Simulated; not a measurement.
# Is the response still linear at 0.25 V/Å? 2H-MoTe2 monolayer

The dipole of a slab grows in proportion to a weak field along its normal. Does the weak-field slope carry to a strong field?

**Method.** Plane waves with PAW datasets (the program's set soft_2), PBE-D4; atoms held at their relaxed places, 18 Å of vacuum, dipole correction, cell area 10.63 Å², 18×18 k-points, smearing 0.05 eV. Without field the slab has a gap of 1.19 eV.

| run | field (V/Å) | dipole (e·Å) |
| --- | --- | --- |
| run 1 | −0.03 | −0.01115 |
| run 2 | 0.00 | 0.00000 |
| run 3 | 0.03 | 0.01115 |
| run 4 | 0.25 | ? |

Q: Estimate the withheld value from the rows shown.

A least-squares line through the 3 rows shown has slope 0.371667 and intercept 0.000000; no row lies more than 0.00001 e·Å off it. A perfect conductor with that slope would be 180.95 × 0.37167 / 10.63 = 6.33 Å thick. At 0.25 it gives 0.371667 × 0.25 + 0.000000 = 0.09292 e·Å, beyond the rows fitted. Rounding and scatter of the rows alone allow about ±0.00004 e·Å there.

The run itself gives 0.09294 e·Å: a miss of +0.00002 e·Å. That is under 1 % of the induced dipole, so the response is still linear.

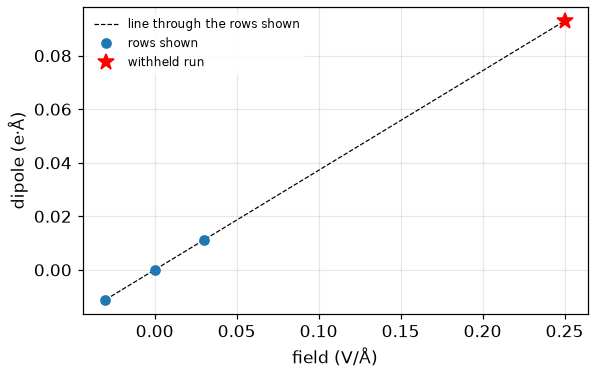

The fit and the withheld run.

Caveats: Ions are held, so this is the electronic response. Of the series that stay linear within 1 %, this collection keeps about one in seven, and it keeps all that bend. Spin-orbit coupling is left out, which changes the bands of elements this heavy.

Measured cost of this study's runs, whether or not they are used above (PBE-D4, Te2Mo, 3 atoms, cutoff 420 eV), all on 2 threads of Arm Neoverse N1, shared host:

| run | k-mesh | runs | wall time |
| --- | --- | --- | --- |
| cell relaxation | 12×12×1 | 1 | 96 s |
| SCF, bands and DOS | 18×18×1 | 2 | 50 to 56 s each |
| SCF and bands | 18×18×1 | 4 | 38 to 41 s each |
